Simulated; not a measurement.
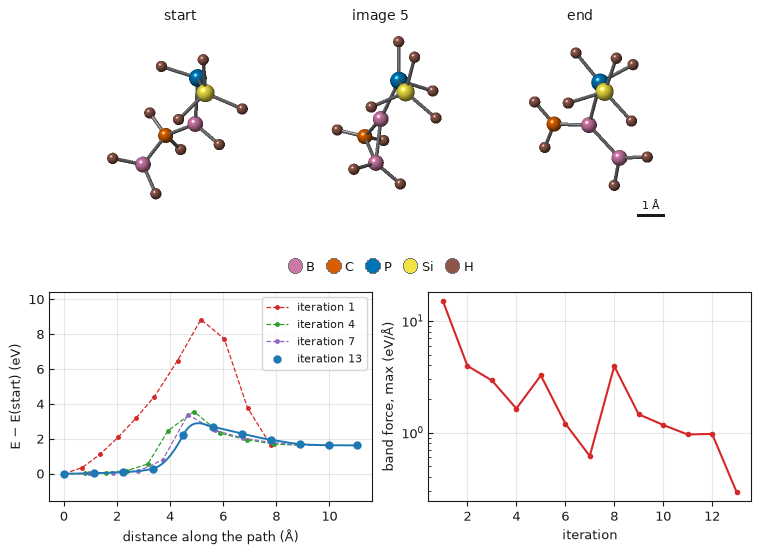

A search for the minimum-energy path of CH$_{9}$B$_{2}$PSi by the nudged elastic band. Images are numbered from 0 (start) to 10 (end). The plot follows the band through its iterations. A ball-and-stick model, seen from a free direction.

Level of theory: RKS PBE0-D4/def2-SVP. Set-up: 9 movable images; climbing image; force threshold 0.5 eV/Å; iteration limit 38; starting path through a guess of the saddle point.

> How did the profile develop, and is the result final?

The run met only a loose threshold, so the barrier can't be trusted yet. The band converged in 13 iterations. The largest component of the band force went from 15 to 0.29 eV/Å. The climbing image converged on the top of the path. Its curvatures weren't checked. The force threshold is so loose that the height of the top is at best an upper bound. The first iteration put the highest image at 8.84 eV. The energy climbs by 2.70 eV to image 5 and then falls by 1.07 eV, so the end point sits at +1.62 eV.

The run took 6 min on 2 threads of Intel(R) Xeon(R) Platinum 8488C (Sapphire Rapids) (shared host), peak memory 0.33 GiB.
